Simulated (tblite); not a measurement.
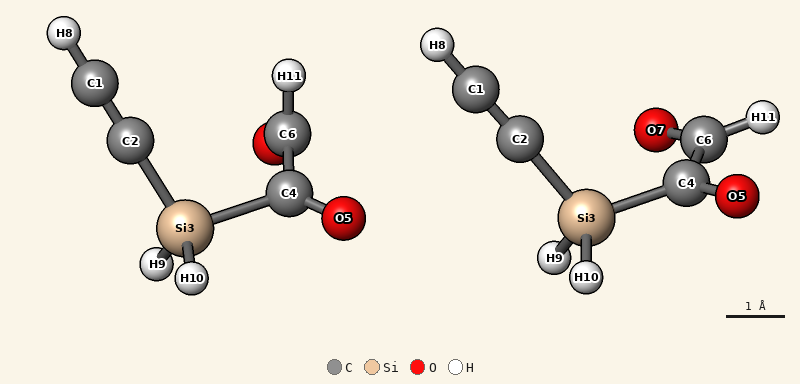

Two geometries of C4H4O2Si, drawn at one scale. One is the start of a relaxation, the other its converged end. The picture is a ball-and-stick view, seen at a tilt.

Theory: GFN2-xTB geometry optimisation, gas phase in tblite. 

> Which one is relaxed?

The left one is the relaxed one. H11 moves most after the best rigid fit: 1.62 Å. By element the largest moves are H 1.62 Å, O 0.47 Å, C 0.40 Å, Si 0.19 Å. Near-neighbour distances that change, for instance: Si3–C4 1.871 → 1.957 Å, C2–Si3 1.874 → 1.846 Å, Si3–H9 1.488 → 1.461 Å, Si3–H10 1.485 → 1.460 Å. Among the angles between lasting bonds that change: H9–Si3–H10 103.9° → 116.0°, Si3–C4–C6 119.7° → 109.8°, O5–C4–C6 119.5° → 128.9°. Groups turn about C4–C6 by about 70°. Over 138 geometry steps the energy falls by 0.203 eV.

Run time: the GFN2-xTB geometry optimisation behind this (11 atoms in its input) took 2.2 s of wall time on one thread of AMD EPYC, with a peak memory of 0.18 GiB. The host was shared with other jobs, which can slow a run.
